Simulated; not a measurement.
# Simulated STM of Ni(100)-c(2x2)-N, hollow site, part 3 of 3

What would an STM show on Ni(100)-c(2x2)-N, hollow site at several biases?

Plane-wave DFT, PBE, built-in PAW (the session's first sound run).

So far, work function, upper face (eV): step 2 (relaxation) 5.13; step 3 (band densities for the images) 5.15.

## (4) Varying the input

Level of this step: plane-wave DFT, PBE, built-in PAW; Tersoff-Hamann images.

A run with a changed input: it repeats the earlier run that gave the images with kpoints.mp_grid.grid from [18, 18, 1] to [4, 4, 1]; its output block differs too.

The input, input.yaml:

```yaml
crystal:
  lattice:
    - [3.52, 0.0, 0.0]
    - [0.0, 3.52, 0.0]
    - [0.0, 0.0, 23.2057429449]
  atoms:
    - { symbol: Ni, position: [0.0, 0.5, 0.366288639], spin: 0.7 }
    - { symbol: Ni, position: [0.5, 0.0, 0.366288639], spin: 0.7 }
    - { symbol: Ni, position: [0.0, 0.0, 0.4421319336], spin: 0.7 }
    - { symbol: Ni, position: [0.5, 0.5, 0.4421319336], spin: 0.7 }
    - { symbol: Ni, position: [0.0, 0.5, 0.5162981762], spin: 0.7 }
    - { symbol: Ni, position: [0.5, 0.0, 0.5187566907], spin: 0.7 }
    - { symbol: Ni, position: [0.0, 0.0, 0.5979040853], spin: 0.7 }
    - { symbol: Ni, position: [0.5, 0.5, 0.5979040853], spin: 0.7 }
    - { symbol: "N", position: [0.5, 0.0, 0.6184221219] }
magnetization:
  spin_polarized: true
kpoints:
  mp_grid: { grid: [4, 4, 1] }
hamiltonian:
  xc: pbe
scf:
  occupations: { method: fermi_dirac, width: 0.05 }
  convergence: { dr2_threshold: 1.0e-09 }
  n_extra_bands: 20
efield:
  axis: 3
  dipole_correction: true
  ramp_position: 0.97
  ramp_width: 0.06
output:
  band_densities: [{ e_range: [-0.5, 0] }, { e_range: [0, 0.5] }]
  write_potential: true
  write_density: true
  volumetric_format: npy
```

On the command line:

```
$ dft run input.yaml --threads 4 --pin off --max-ram 6144MiB --backend cpu --events-out ev --progress --plain --runs-dir out
```

Numbers of over 12 decimals in the logs are rounded to 6 here.

What it wrote:

```text
[...]
Crystal: 9 atoms, lattice volume = 287.528 Å³
Basis set: ecut = 420 eV, 5601 PW (Γ)
Bands: 95, of which v1, the nominal top of the filled ones, is band 75 counted from 1 (74 counted from 0)
Symmetry: 8 space group operations
k-points: 6 of 16
[...]
Starting moments: Σ|m| = 5.6 μB on 8 of 9 sites
[...]
SCF iter   1: F=—  HF=-47092.545417 eV  |F-HF|=—  |Δ(HF+E_count)|=         —  Δρ=3.64e-2 (↑3.64e-2 ↓3.62e-2)  dr2=1.11e1  dr2_m=1.32e0  M=5.942 μB ∫|m|=6.230 μB  β_m=1.00  ethr=3.10e-3  p=0.000 e·Å  D=2.47e-6 V/Å  ΔV_dip=-0.00 eV  dr2_dipole=2.53e-1  V_vac-E_F(+/−)=7.08/7.08 eV  ⟨swp⟩=10.2  Hψ=5892  notcnv=0  defer=14
[...]
SCF iter  20: F=-47099.120399 eV  HF=-47099.120399 eV  |F-HF|=9.46e-10  |Δ(HF+E_count)|=  1.24e-10  Δρ=3.10e-7 (↑1.76e-7 ↓3.10e-7)  dr2=6.03e-10  dr2_m=2.77e-11  M=3.975 μB ∫|m|=4.705 μB  ethr=1.00e-12  p=-0.019 e·Å  D=-1.19e-2 V/Å  ΔV_dip=0.28 eV  dr2_dipole=4.77e-11  V_vac-E_F(+/−)=5.12/4.85 eV  ⟨swp⟩=11.7  Hψ=4629  notcnv=0
SCF 1 converged in 20 iterations: F = -47099.120399 eV  dr2 = 6.03e-10
[...]
SCF converged after 20 iterations
Magnetization: 3.9752 μB (76.4876 up, 72.5124 down)
Absolute magnetization: 4.7323 μB (∫|ρ↑−ρ↓|, with the PAW one-centre terms)
[...]
Per-site moments (μB) at R_I (Å): [(0.790737, 1.026719), (0.781609, 1.026719), (0.717553, 1.015431), (0.717553, 1.015431), (0.684448, 1.015431), (0.563299, 0.954034), (-0.022498, 0.752098), (-0.022498, 0.752098), (0.026449, 0.752098)]
Free energy (F): -47099.120399 eV
[...]
Internal energy: -47099.025290 eV  (E = F + TS)
E sigma→0 (E₀):  -47099.072844 eV
Entropy (-TS):   -0.095109 eV (-10.568 meV/atom)
Fermi energy:    2.442949 eV
Dipole field:    D = -0.011914 V/Å  (p = -0.018931 e·Å, saw-weighted, corrected)
Work function:   Φ+ = 5.1222 eV   Φ− = 4.8457 eV
[...]
--- Band table (eV; the first three rows and the last of 12) ---
  k-point 0 ↑: bands = [... 71 lower, 1.8818, 1.8974, 1.9017, 2.0661, 2.0999, 2.0999, 2.2051, 3.2473, ... 16 higher]
  k-point 1 ↑: bands = [... 71 lower, 1.6464, 1.7233, 1.7700, 1.8361, 1.8618, 2.4179, 2.7538, 3.5962, ... 16 higher]
  k-point 2 ↑: bands = [... 71 lower, 1.4425, 1.6788, 1.7620, 1.8195, 1.8668, 2.3766, 3.1528, 3.1683, ... 16 higher]
  k-point 5 ↓: bands = [... 71 lower, 2.5793, 2.5793, 2.5990, 2.7333, 2.7333, 3.0309, 3.0309, 3.1420, ... 16 higher]
--- Band densities, each state counted as filled ---
  window                                       electrons  max residual (eV)  cut levels
  e_range: [-0.5, 0]                 1.437500 + 5.312500             2.7e-6           0
  e_range: [0, 0.5]                  1.187500 + 4.125000             7.7e-6           0
```

It took 11 s on 4 threads of INTEL XEON PLATINUM 8581C at 2.30GHz (Emerald Rapids), shared host; peak memory 0.95 GiB.

```
                                                   quantity  this run  earlier run  difference
                             work function, upper face (eV)     5.122        5.145      -0.023
                             work function, lower face (eV)     4.846        4.883      -0.037
                              dipole along the normal (e·Å)  -0.01893     -0.01799     -9.4e-4
                                          total moment (μB)     3.975        3.993      -0.017
                             decay constant at -0.5 V (Å⁻¹)     1.483        1.476      0.0071
               corrugation at -0.5 V, setpoint from 3 Å (Å)    0.9018       0.8159       0.086
corrugation at -0.5 V, setpoint from 3 Å, polarised tip (Å)     1.034       0.8365        0.20
                             decay constant at +0.5 V (Å⁻¹)     1.465        1.454       0.011
               corrugation at +0.5 V, setpoint from 3 Å (Å)    0.5299       0.4926       0.037
```

What moves beyond 0.01 in its unit (for the dipole 0.5 % and 5e-5 e·Å, for corrugations under 0.1 Å a tenth of their size): corrugation at -0.5 V, setpoint from 3 Å, polarised tip (+0.198 Å), dipole along the normal (-0.000943 e·Å), corrugation at -0.5 V, setpoint from 3 Å (+0.086 Å), corrugation at +0.5 V, setpoint from 3 Å (+0.0372 Å) and work function, lower face (-0.0369 eV), among others.

The change shows in the results, which are not taken further.

## (5) A changed input: basis.xc_grid = 2

Another changed input: it repeats the earlier run that gave the images with basis.xc_grid to 2; its output block differs too.

Edit input.yaml of step 4 so:

```diff
@@ -18,3 +18,3 @@
 kpoints:
-  mp_grid: { grid: [4, 4, 1] }
+  mp_grid: { grid: [18, 18, 1] }
 hamiltonian:
@@ -35 +35,3 @@
   volumetric_format: npy
+basis:
+  xc_grid: 2
```

What it wrote:

```text
[...]
Crystal: 9 atoms, lattice volume = 287.528 Å³
Basis set: ecut = 420 eV, 5601 PW (Γ), exchange–correlation on 48×48×320 points (8 copies of the dense FFT grid, shifted against one another)
Bands: 95, of which v1, the nominal top of the filled ones, is band 75 counted from 1 (74 counted from 0)
Symmetry: 8 space group operations
k-points: 55 of 324
[...]
Starting moments: Σ|m| = 5.6 μB on 8 of 9 sites
[...]
SCF iter   1: F=—  HF=-47092.620023 eV  |F-HF|=—  |Δ(HF+E_count)|=         —  Δρ=4.14e-2 (↑3.24e-2 ↓4.14e-2)  dr2=1.12e1  dr2_m=1.50e0  M=6.708 μB ∫|m|=6.972 μB  β_m=1.00  ethr=3.10e-3  p=0.000 e·Å  D=2.47e-6 V/Å  ΔV_dip=-0.00 eV  dr2_dipole=1.93e-1  V_vac-E_F(+/−)=7.08/7.08 eV  ⟨swp⟩=9.5  Hψ=52830  notcnv=0  defer=378
[...]
SCF iter  18: F=-47099.143465 eV  HF=-47099.143465 eV  |F-HF|=1.68e-9  |Δ(HF+E_count)|=   1.88e-9  Δρ=2.12e-7 (↑1.47e-7 ↓2.12e-7)  dr2=2.32e-10  dr2_m=2.83e-11  M=3.993 μB ∫|m|=4.643 μB  ethr=1.00e-12  p=-0.018 e·Å  D=-1.13e-2 V/Å  ΔV_dip=0.26 eV  dr2_dipole=1.06e-11  V_vac-E_F(+/−)=5.15/4.88 eV  ⟨swp⟩=12.6  Hψ=45900  notcnv=0
SCF 1 converged in 18 iterations: F = -47099.143465 eV  dr2 = 2.32e-10
[...]
SCF converged after 18 iterations
Magnetization: 3.9926 μB (76.4963 up, 72.5037 down)
Absolute magnetization: 4.6865 μB (∫|ρ↑−ρ↓|, with the PAW one-centre terms)
[...]
Per-site moments (μB) at R_I (Å): [(0.779911, 1.026719), (0.768319, 1.026719), (0.684276, 1.015431), (0.684276, 1.015431), (0.693015, 1.015431), (0.604038, 0.954034), (0.0027211, 0.752098), (0.0027211, 0.752098), (0.016738, 0.752098)]
Free energy (F): -47099.143465 eV
[...]
Internal energy: -47099.046716 eV  (E = F + TS)
E sigma→0 (E₀):  -47099.095090 eV
Entropy (-TS):   -0.096749 eV (-10.750 meV/atom)
Fermi energy:    2.412260 eV
Dipole field:    D = -0.011326 V/Å  (p = -0.017996 e·Å, saw-weighted, corrected)
Work function:   Φ+ = 5.1455 eV   Φ− = 4.8826 eV
[...]
--- Band table (eV; the first three rows and the last of 110) ---
  k-point 0 ↑: bands = [... 71 lower, 1.8556, 1.8591, 1.9629, 2.0442, 2.0578, 2.0578, 2.2057, 3.2395, ... 16 higher]
  k-point 1 ↑: bands = [... 71 lower, 1.8213, 1.8418, 1.9271, 2.0044, 2.0441, 2.1300, 2.2004, 3.3319, ... 16 higher]
  k-point 2 ↑: bands = [... 71 lower, 1.7933, 1.8296, 1.8554, 1.9353, 2.0365, 2.0803, 2.3202, 3.5586, ... 16 higher]
  k-point 54 ↓: bands = [... 71 lower, 2.5557, 2.5557, 2.5696, 2.7340, 2.7340, 3.0297, 3.0297, 3.1391, ... 16 higher]
--- Band densities, each state counted as filled ---
  window                                       electrons  max residual (eV)  cut levels
  e_range: [-0.5, 0]                 1.567901 + 5.824074             4.1e-6           0
  e_range: [0, 0.5]                  1.231481 + 4.419753             1.3e-4           0
```

Elapsed: 1.7 min, on 4 threads; peak memory 3.1 GiB; 6.7 min of CPU time.

Numbers from this step:

| Property | Result |
| --- | --- |
| dipole along the normal | -0.01800 e·Å |
| decay constant at -0.5 V | 1.475 Å⁻¹ |
| decay constant at +0.5 V | 1.453 Å⁻¹ |
| step between the vacuum levels | 0.2629 eV |

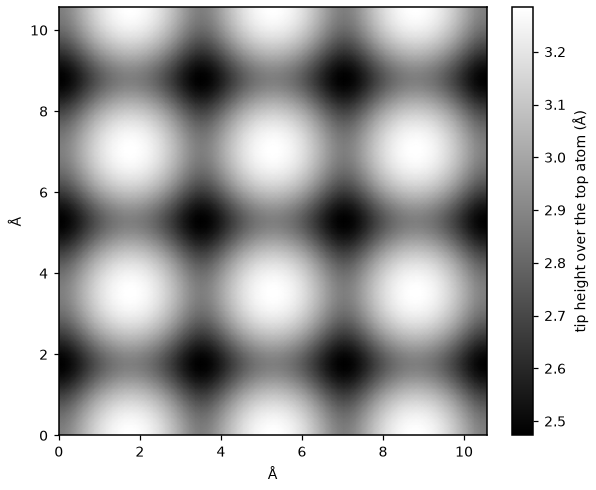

Tip height over the top atom over a1 and a2. Constant current at the density 1.125e-05 e/Å^3, sample bias -0.5 V. The cell is repeated, with its origin at the lower left corner.

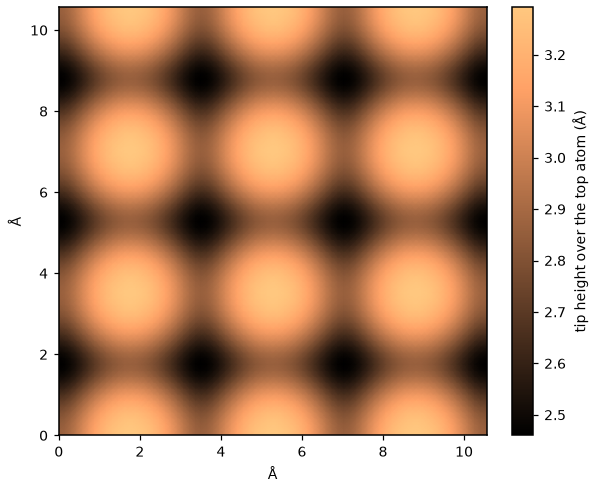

Tip height over the top atom over a1 and a2. Constant current at the density 1.145e-05 e/Å^3, sample bias -0.5 V, tip polarisation 0.4 along the up spin. The cell is repeated, with its origin at the lower left corner.

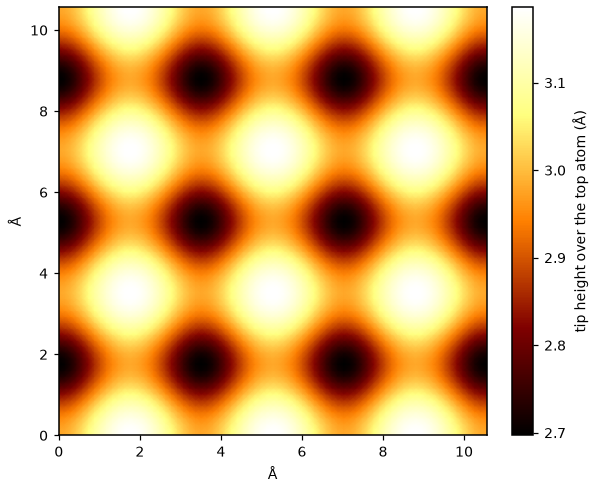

Tip height over the top atom over a1 and a2. Constant current at the density 8.352e-06 e/Å^3, sample bias +0.5 V. The cell is repeated, with its origin at the lower left corner.

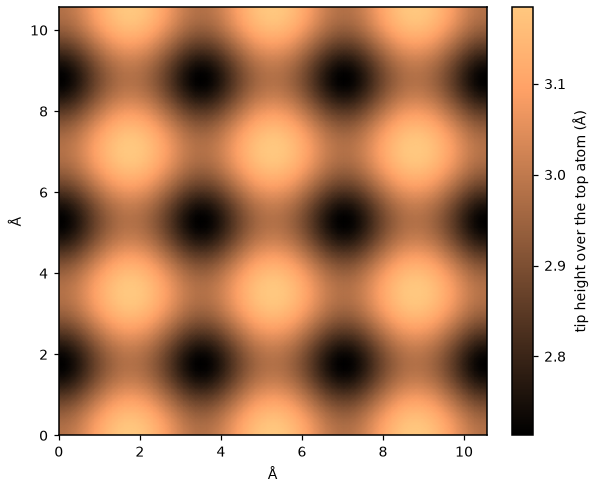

Tip height over the top atom over a1 and a2. Constant current at the density 7.592e-06 e/Å^3, sample bias +0.5 V, tip polarisation 0.4 along the up spin. The cell is repeated, with its origin at the lower left corner.

```
                                                   quantity  this run  earlier run  difference
                             work function, upper face (eV)     5.145        5.145      1.1e-4
                             work function, lower face (eV)     4.883        4.883     -1.7e-5
                              dipole along the normal (e·Å)  -0.01800     -0.01799     -9.0e-6
                                          total moment (μB)     3.993        3.993     -3.8e-6
                             decay constant at -0.5 V (Å⁻¹)     1.475        1.476     -7.4e-4
               corrugation at -0.5 V, setpoint from 3 Å (Å)    0.8152       0.8159     -6.7e-4
corrugation at -0.5 V, setpoint from 3 Å, polarised tip (Å)    0.8359       0.8365     -6.0e-4
                             decay constant at +0.5 V (Å⁻¹)     1.453        1.454     -7.9e-4
               corrugation at +0.5 V, setpoint from 3 Å (Å)    0.4914       0.4926     -0.0013
```

Nothing in the table moves by 0.01 in its unit (for the dipole 0.5 % and 5e-5 e·Å). The run took 18 SCF cycles against 19.

## (6) What came out

- work function: 5.15 eV
- filled states, sample bias -0.1 V, setpoint the mean density at 3 Å: corrugation 0.50 Å, highest over N
- filled states, sample bias -0.1 V, setpoint the mean density at 5 Å: corrugation 0.22 Å, highest over N
- filled states, sample bias -0.5 V, setpoint the mean density at 3 Å: corrugation 0.82 Å, highest over N
- filled states, sample bias -0.5 V, setpoint the mean density at 5 Å: corrugation 0.47 Å, highest over N
- filled states, sample bias -1 V, setpoint the mean density at 3 Å: corrugation 0.49 Å, highest over N
- filled states, sample bias -1 V, setpoint the mean density at 5 Å: corrugation 0.24 Å, highest over N
- empty states, sample bias +0.1 V, setpoint the mean density at 3 Å: corrugation 0.80 Å, highest over N
- empty states, sample bias +0.1 V, setpoint the mean density at 5 Å: corrugation 0.49 Å, highest over N
- empty states, sample bias +0.5 V, setpoint the mean density at 3 Å: corrugation 0.49 Å, highest over N
- empty states, sample bias +0.5 V, setpoint the mean density at 5 Å: corrugation 0.30 Å, highest over N
- empty states, sample bias +1 V, setpoint the mean density at 3 Å: corrugation 0.38 Å, highest over N
- empty states, sample bias +1 V, setpoint the mean density at 5 Å: corrugation 0.15 Å, highest over N

What this shows: The bright spots lie over N in the filled states and over N in the empty states, with corrugations from 0.15 to 0.82 Å. Between 3 and 5 Å the density falls as exp(−2κz) with κ from 1.43 to 1.49 Å⁻¹, so the current drops by a factor of 18 to 20 per ångström. A spin-polarised tip changes the corrugation; over all biases run the largest change is from 0.49 to 0.54 Å. Windows of 0.1 eV or less hold few states of the mesh, so their images are sensitive to sampling. The Tersoff-Hamann model takes an s-wave tip and leaves out forces between tip and sample. The in-plane cell was held at the value typed in, not relaxed. The magnetic order is the one reached from the typed start; other orders were not compared.

[Logs are printed without paths, hosts, clocks, repeated set-up lines and the standing remarks that a program may print on its own settings, such as how far it seeks lower states.]

[Hosts, paths, dates, database ids (printed as entryN), source tags and the programs' standing remarks are cut or masked in the printed files.]
